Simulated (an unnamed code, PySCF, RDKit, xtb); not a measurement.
# Which structure has the formula B2SiH5ClO?, part 2 of 3

Given the formula B2SiH5ClO and nothing else, which arrangement of the atoms is the most stable in the gas at 298.15 K, and what are its properties?

xtb, the unnamed code and PySCF; isolated molecules. Earlier steps stand in the parts before.

### Step 6. Relaxing the best candidates

6 candidates are relaxed at r2SCAN-D4/def2-SVP (chosen among the lowest in one piece). The first, c011a:

input.yaml reads:

```yaml
crystal:
  periodic: [false, false, false]
  atoms:
    - {symbol: B, position_ang: [1.216890, -0.222684, -1.851434]}
    - {symbol: B, position_ang: [0.808320, -0.671232, 0.677273]}
    - {symbol: Cl, position_ang: [2.243409, -1.128718, 1.619629]}
    - {symbol: O, position_ang: [1.003732, -0.442506, -0.584329]}
    - {symbol: Si, position_ang: [-0.968207, -0.569885, 1.562628]}
    - {symbol: H, position_ang: [1.128630, -1.118668, -2.610512]}
    - {symbol: H, position_ang: [1.482863, 0.867994, -2.206565]}
    - {symbol: H, position_ang: [-1.928401, 0.219918, 0.779478]}
    - {symbol: H, position_ang: [-1.584062, -1.891836, 1.735204]}
    - {symbol: H, position_ang: [-0.916668, 0.033656, 2.897157]}
basis:
  gaussian: {orbitals: def2-SVP}
magnetization: {spin_polarized: false}
hamiltonian: {xc: r2scan, dispersion: d4}
scf: {lower_state_search: "off"}
relax: {f_tol: 0.003}
```

Started as:

```
$ dft run input.yaml --threads 2 --pin off --max-ram 4350MiB --events-out events.jsonl --progress --plain --runs-dir runs
```

Standard output (excerpt; [...] marks lines left out):

```text
Warning: RAYON_NUM_THREADS=2 ignored (pool sized by the plan → 2); use --threads N
[...]
Functional definition: r2SCAN
  name "r2SCAN"
[...]
1132 factors; their error is unknown
[...]
mean field -23871.33806237 eV, -877.2554932181 hartree, gradient 4.4e-6 eV, S^2 0.000000; 0 other end points of the search recorded, 0 dependent functions left out
[...]
reference -23871.33807347 eV, -877.2554936260 hartree; 27, 27 occupied and 76, 76 virtual orbitals, 1132 factors
[...]
Atom 6 at     1.585604     0.994800    -2.137538 Å, force    -0.000268    -0.000195     0.000167 eV/Å
Atom 7 at    -2.046133    -0.050408     0.632485 Å, force     0.000173     0.000137     0.000154 eV/Å
Atom 8 at    -1.458797    -1.901925     2.098502 Å, force    -0.000130    -0.000043    -0.000271 eV/Å
Atom 9 at    -0.892277     0.362690     2.734288 Å, force     0.000024    -0.000064     0.000257 eV/Å
Dipole moment:    -0.057905     0.059627    -0.153129 e Å
Checks for a lower state left out: stability, starts, cluster_reference, orbital_swaps, neighbouring_geometries, increment
```

Wall time 46 s (2 threads of Intel Xeon 6975P-C (Granite Rapids), shared host).

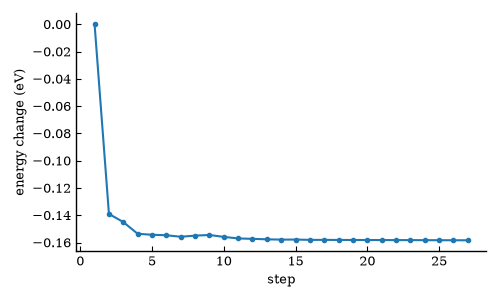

Energy along the run, all evaluated steps.

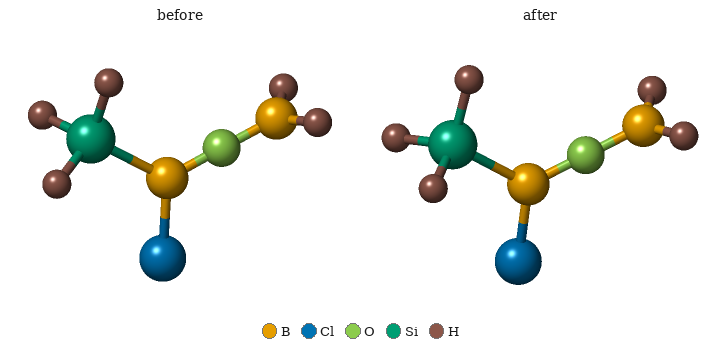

Before and after, at one scale.

After the run. Bond lengths: B2–Cl3 1.780 Å, B1–O4 1.343 Å, B2–O4 1.334 Å, B2–Si5 2.028 Å, B1–H6 1.208 Å, B1–H7 1.208 Å, Si5–H8 1.496 Å, Si5–H9 1.496 Å, Si5–H10 1.496 Å. Some angles: Cl3–B2–O4 118.0°, Cl3–B2–Si5 118.9°, O4–B2–Si5 123.2°, B1–O4–B2 179.8°, O4–B1–H6 118.3°, O4–B1–H7 118.3°, B2–Si5–H8 112.0°, B2–Si5–H9 109.6°, B2–Si5–H10 109.5°, H6–B1–H7 123.4°.

### Step 7. Ranking at r2SCAN-D4/def2-SVP

| label | spin | r2SCAN-D4/def2-SVP (kcal/mol) | r2SCAN-D4/def2-SVP, relaxed (kcal/mol) | time |
| --- | --- | --- | --- | --- |
| c011a | singlet | 0.0 | 0.0 | 46 s |
| c132a | singlet | 0.8 | 0.6 | 11 s |
| c579b | singlet | 4.7 | 2.8 | 31 s |
| c264b | singlet | 7.7 | 4.7 | 17 s |
| c579c | singlet | 6.6 | 5.3 | 35 s |
| c554a | singlet | 15.7 | 13.4 | 45 s |

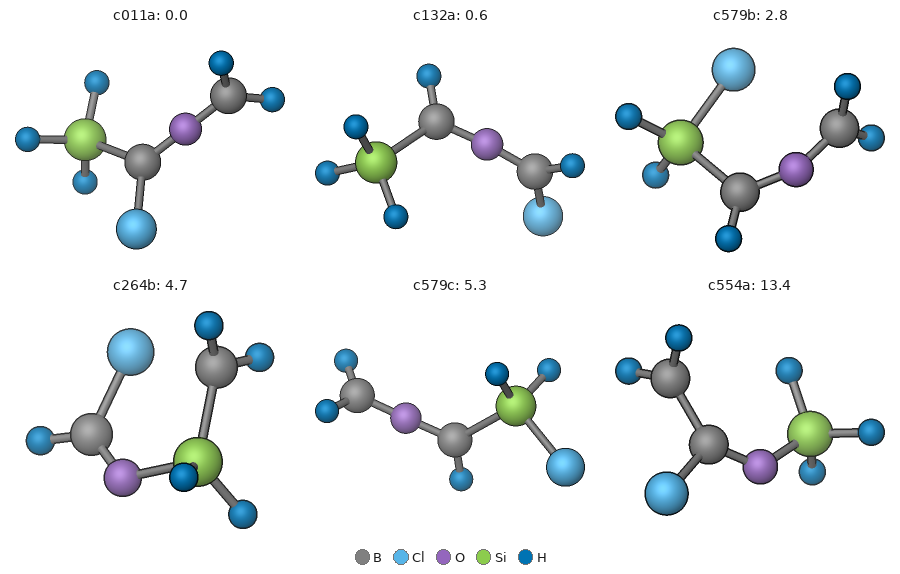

The relaxed structures, with energies at r2SCAN-D4/def2-SVP in kcal/mol.

### Step 8. Harmonic analysis of the finalists

The lowest few in one piece go on as finalists (c579c, c554a drop out). Harmonic vibrations at r2SCAN-D4/def2-SVP test each finalist and give the zero-point energy and the thermal terms. The first, c011a:

input.yaml reads:

```yaml
crystal:
  periodic: [false, false, false]
  atoms:
    - {symbol: B, position_ang: [1.241882, -0.134192, -1.881045]}
    - {symbol: B, position_ang: [0.799424, -0.774600, 0.680145]}
    - {symbol: Cl, position_ang: [2.164742, -1.402234, 1.633684]}
    - {symbol: O, position_ang: [1.021761, -0.456217, -0.596139]}
    - {symbol: Si, position_ang: [-1.009815, -0.574919, 1.574919]}
    - {symbol: H, position_ang: [1.080115, -0.986957, -2.720773]}
    - {symbol: H, position_ang: [1.585604, 0.994800, -2.137538]}
    - {symbol: H, position_ang: [-2.046133, -0.050408, 0.632485]}
    - {symbol: H, position_ang: [-1.458797, -1.901925, 2.098502]}
    - {symbol: H, position_ang: [-0.892277, 0.362690, 2.734288]}
basis:
  gaussian:
    orbitals: def2-SVP
hamiltonian:
  xc: {name: r2SCAN}
  dispersion: d4
scf:
  lower_state_search: off
phonons: {}
```

Started as:

```
$ dft run input.yaml --threads 2 --pin off --max-ram 4350MiB --events-out events.jsonl --progress --plain --runs-dir runs
```

Standard output (excerpt; [...] marks lines left out):

```text
Warning: RAYON_NUM_THREADS=2 ignored (pool sized by the plan → 2); use --threads N
Functional definition: r2SCAN
  name "r2SCAN"
[...]
1132 factors; their error is unknown
[...]
mean field -23871.49692791 eV, -877.2613314188 hartree, gradient 5.0e-7 eV, S^2 0.000000; 0 other end points of the search recorded, 0 dependent functions left out
[...]
reference -23871.49693919 eV, -877.2613318336 hartree; 27, 27 occupied and 76, 76 virtual orbitals, 1132 factors
[...]
Atom 9 at    -0.892277     0.362690     2.734288 Å, force    -0.000025     0.000034     0.000397 eV/Å
Dipole moment:    -0.057900     0.059625    -0.153126 e Å
Vibrations: 61.69 85.92 101.14 154.79 271.74 342.79 343.37 445.32 557.81 607.75 852.88 922.36 936.21 936.50 986.67 1033.60 1059.55 1273.69 1572.80 2210.16 2217.30 2219.14 2561.78 2669.91 cm⁻¹, zero-point energy 1.514149 eV
Checks for a lower state left out: stability, starts, cluster_reference, orbital_swaps, neighbouring_geometries, increment
```

It took 67 s on 2 threads of Intel Xeon 6975P-C (Granite Rapids), shared host.

### Step 9. Zero-point energy and free-energy terms

At 298.15 K and 1 atm, ideal gas, rigid rotor and harmonic oscillator:

| label | SMILES | spin | point group | lowest mode (cm⁻¹) | zero-point (kcal/mol) | G − E (kcal/mol) |
| --- | --- | --- | --- | --- | --- | --- |
| c011a | BOB([SiH3])Cl | singlet | Cs | 62 | 34.9 | 14.0 |
| c132a | [SiH3]BOBCl | singlet | C1 | 40 | 35.0 | 13.4 |
| c579b | BOB[SiH2]Cl | singlet | Cs | 59 | 36.1 | 15.8 |
| c264b | [BH]1[O][SiH2][BH2][Cl]1 ‡ | singlet | Cs | 50 | 36.4 | 17.1 |

Chiral structures get −RT ln 2 for their mirror image.

‡ marks the bonded skeleton alone, with all bonds drawn single: no Lewis structure was assigned that passes a check against the bond lengths.

### Step 10. Energies at the top level

Single points at CCSD(T)/def2-SVP + MP2/def2-TZVPP - MP2/def2-SVP on the refined geometries decide the order.

c011a, CCSD(T)/def2-SVP:

Edit input.yaml of step 8 so:

```diff
@@ -1 +1,3 @@
+basis:
+  gaussian: {orbitals: def2-SVP}
 crystal:
@@ -13,10 +15,2 @@
     - {symbol: H, position_ang: [-0.892277, 0.362690, 2.734288]}
-basis:
-  gaussian:
-    orbitals: def2-SVP
-hamiltonian:
-  xc: {name: r2SCAN}
-  dispersion: d4
-scf:
-  lower_state_search: off
-phonons: {}
+correlation: {method: ccsd_t, frozen_orbitals: {Si: 5, Cl: 5, B: 1, O: 1, H: 0}}
```

Started as:

```
$ dft run input.yaml --threads 2 --pin off --max-ram 4350MiB --events-out events.jsonl --progress --plain --runs-dir runs
```

Standard output (excerpt; [...] marks lines left out):

```text
Warning: RAYON_NUM_THREADS=2 ignored (pool sized by the plan → 2); use --threads N
Functional definition: HF
  name "HF"
[...]
995 factors; integrals over basis functions are off by at most 1.2e-3 eV
[...]
mean field -23819.60670988 eV, -875.3544010789 hartree, gradient 2.2e-6 eV, S^2 0.000000; 0 other end points of the search recorded, 0 dependent functions left out
13 core orbitals not correlated: weight in the atoms' cores, before any rotation towards them, 1.000 or more for the frozen orbitals, at most 0.000 for the correlated occupied ones
reference -23819.60670988 eV, -875.3544010789 hartree; 14, 14 occupied and 76, 76 virtual orbitals, 995 factors
second order -15.72797129 eV of doubles, -0.00000000 eV of singles
cycle   1  -16.68086776 eV  change   -9.5e-1 eV  update   1.1e-1
[...]
cycle  10  -17.30095210 eV  change    8.3e-6 eV  update   9.8e-6
perturbative correction -0.46570978 eV, -0.0171145187 hartree
Total energy: -23837.37337176 eV, -876.0073138602 hartree
```

It took 5.1 s on 2 threads of Intel Xeon 6975P-C (Granite Rapids), shared host.

### Step 11. c011a at MP2/def2-TZVPP

input.yaml reads:

```yaml
crystal:
  periodic: [false, false, false]
  atoms:
    - symbol: B
      position_ang: [1.241882, -0.134192, -1.881045]
    - symbol: B
      position_ang: [0.799424, -0.774600, 0.680145]
    - symbol: Cl
      position_ang: [2.164742, -1.402234, 1.633684]
    - symbol: O
      position_ang: [1.021761, -0.456217, -0.596139]
    - symbol: Si
      position_ang: [-1.009815, -0.574919, 1.574919]
    - symbol: H
      position_ang: [1.080115, -0.986957, -2.720773]
    - symbol: H
      position_ang: [1.585604, 0.994800, -2.137538]
    - symbol: H
      position_ang: [-2.046133, -0.050408, 0.632485]
    - symbol: H
      position_ang: [-1.458797, -1.901925, 2.098502]
    - symbol: H
      position_ang: [-0.892277, 0.362690, 2.734288]
basis:
  gaussian:
    orbitals: def2-TZVPP
correlation:
  method: mp2
  frozen_orbitals: {Si: 5, Cl: 5, B: 1, O: 1, H: 0}
```

Started as:

```
$ dft run input.yaml --threads 2 --pin off --max-ram 4350MiB --events-out events.jsonl --progress --plain --runs-dir runs
```

Standard output (excerpt; [...] marks lines left out):

```text
Warning: RAYON_NUM_THREADS=2 ignored (pool sized by the plan → 2); use --threads N
Functional definition: HF
  name "HF"
[...]
1467 factors; integrals over basis functions are off by at most 1.1e-3 eV
[...]
mean field -23830.60162528 eV, -875.7584567673 hartree, gradient 2.3e-6 eV, S^2 0.000000; 0 other end points of the search recorded, 0 dependent functions left out
13 core orbitals not correlated: weight in the atoms' cores, before any rotation towards them, 1.000 or more for the frozen orbitals, at most 0.000 for the correlated occupied ones
reference -23830.60162528 eV, -875.7584567673 hartree; 14, 14 occupied and 220, 220 virtual orbitals, 1467 factors
second order -20.15230446 eV of doubles, -0.00000000 eV of singles
Total energy: -23850.75392975 eV, -876.4990402965 hartree
```

It took 4.2 s on 2 threads of Intel Xeon 6975P-C (Granite Rapids), shared host.

### Step 12. c132a at CCSD(T)/def2-SVP

input.yaml reads:

```yaml
crystal:
  periodic: [false, false, false]
  atoms:
    - symbol: B
      position_ang: [-0.204479, 0.821041, -0.225068]
    - symbol: B
      position_ang: [-0.350214, -0.210973, -2.687989]
    - symbol: Cl
      position_ang: [-0.583097, 0.901316, -4.037525]
    - symbol: O
      position_ang: [-0.221630, 0.277128, -1.453770]
    - symbol: Si
      position_ang: [-1.931754, 1.115318, 0.809833]
    - symbol: H
      position_ang: [-2.105168, 2.577568, 1.085170]
    - symbol: H
      position_ang: [-1.856986, 0.419084, 2.133896]
    - symbol: H
      position_ang: [-3.135857, 0.619470, 0.072838]
    - symbol: H
      position_ang: [0.880805, 1.121407, 0.227171]
    - symbol: H
      position_ang: [-0.304181, -1.394724, -2.889022]
basis:
  gaussian:
    orbitals: def2-SVP
correlation:
  method: ccsd_t
  frozen_orbitals: {Si: 5, Cl: 5, B: 1, O: 1, H: 0}
```

Started as:

```
$ dft run input.yaml --threads 2 --pin off --max-ram 4350MiB --events-out events.jsonl --progress --plain --runs-dir runs
```

Standard output (excerpt; [...] marks lines left out):

```text
Warning: RAYON_NUM_THREADS=2 ignored (pool sized by the plan → 2); use --threads N
Functional definition: HF
  name "HF"
[...]
996 factors; integrals over basis functions are off by at most 1.2e-3 eV
[...]
mean field -23819.59283424 eV, -875.3538911585 hartree, gradient 2.3e-6 eV, S^2 0.000000; 0 other end points of the search recorded, 0 dependent functions left out
13 core orbitals not correlated: weight in the atoms' cores, before any rotation towards them, 1.000 or more for the frozen orbitals, at most 0.000 for the correlated occupied ones
reference -23819.59283424 eV, -875.3538911585 hartree; 14, 14 occupied and 76, 76 virtual orbitals, 996 factors
second order -15.69956962 eV of doubles, -0.00000000 eV of singles
cycle   1  -16.67713956 eV  change   -9.8e-1 eV  update   1.1e-1
[...]
cycle  10  -17.29282618 eV  change    8.2e-6 eV  update   1.0e-5
perturbative correction -0.46033577 eV, -0.0169170274 hartree
Total energy: -23837.34599618 eV, -876.0063078264 hartree
```

It took 5.7 s on 2 threads of Intel Xeon 6975P-C (Granite Rapids), shared host.

### Step 13. Free energies and the winner

Energies in kcal/mol from c011a; G adds the thermal terms to the CCSD(T)/def2-SVP + MP2/def2-TZVPP - MP2/def2-SVP energy. The columns left of the relaxed level are at the tight-binding geometries.

| label | SMILES | spin | GFN2-xTB | HF/STO-3G | r2SCAN-D4/def2-SVP | r2SCAN-D4/def2-SVP, relaxed | HF/def2-SVP | MP2/def2-SVP | CCSD(T)/def2-SVP + MP2/def2-TZVPP - MP2/def2-SVP | G | share at equilibrium | T1 |
| --- | --- | --- | --- | --- | --- | --- | --- | --- | --- | --- | --- | --- |
| c011a | BOB([SiH3])Cl | singlet | 0.0 | 0.0 | 0.0 | 0.0 | 0.0 | 0.0 | 0.0 | 0.0 | 58.1 % | 0.016 |
| c132a | [SiH3]BOBCl | singlet | -0.7 | 1.8 | 0.8 | 0.6 | 0.3 | 1.0 | 0.9 | 0.2 | 39.0 % | 0.016 |
| c579b | BOB[SiH2]Cl | singlet | -11.2 | -0.7 | 4.7 | 2.8 | 1.9 | 3.9 | 0.2 | 2.0 | 2.0 % | 0.016 |
| c264b | [BH]1[O][SiH2][BH2][Cl]1 ‡ | singlet | -11.8 | 16.9 | 7.7 | 4.7 | 12.2 | 4.5 | -0.6 | 2.4 | 0.9 % | 0.014 |

‡ marks the bonded skeleton alone, with all bonds drawn single: no Lewis structure was assigned that passes a check against the bond lengths.

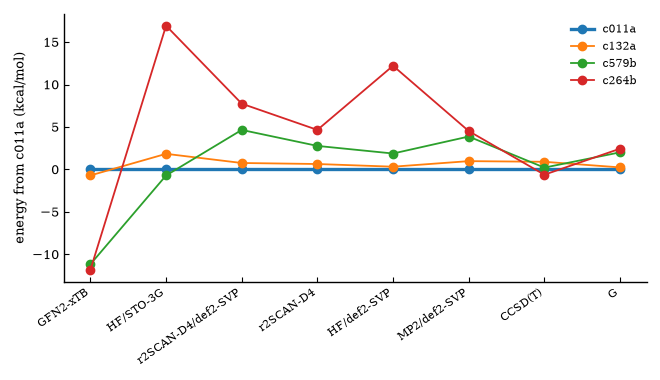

The finalists at each level, measured from c011a.

Lowest found: c011a, `BOB([SiH3])Cl`, a singlet of point group Cs. Bond lengths: B2–Cl3 1.780 Å, B1–O4 1.343 Å, B2–O4 1.334 Å, B2–Si5 2.028 Å, B1–H6 1.208 Å, B1–H7 1.208 Å, Si5–H8 1.496 Å, Si5–H9 1.496 Å, Si5–H10 1.496 Å. Some angles: Cl3–B2–O4 118.0°, Cl3–B2–Si5 118.9°, O4–B2–Si5 123.2°, B1–O4–B2 179.8°, O4–B1–H6 118.3°, O4–B1–H7 118.3°, B2–Si5–H8 112.0°, B2–Si5–H9 109.6°, B2–Si5–H10 109.5°, H6–B1–H7 123.4°.

```xyz
10

B     1.2419   -0.1342   -1.8810
B     0.7994   -0.7746    0.6801
Cl    2.1647   -1.4022    1.6337
O     1.0218   -0.4562   -0.5961
Si   -1.0098   -0.5749    1.5749
H     1.0801   -0.9870   -2.7208
H     1.5856    0.9948   -2.1375
H    -2.0461   -0.0504    0.6325
H    -1.4588   -1.9019    2.0985
H    -0.8923    0.3627    2.7343
```

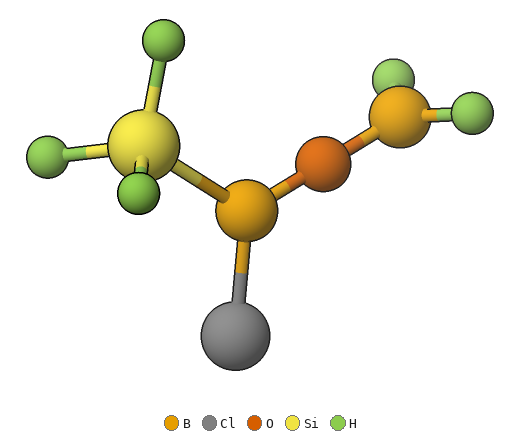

The lowest structure found, seen from a chosen angle (boron amber, chlorine grey, oxygen orange, silicon yellow, hydrogen green).

(Part 2 of 3 ends here.)
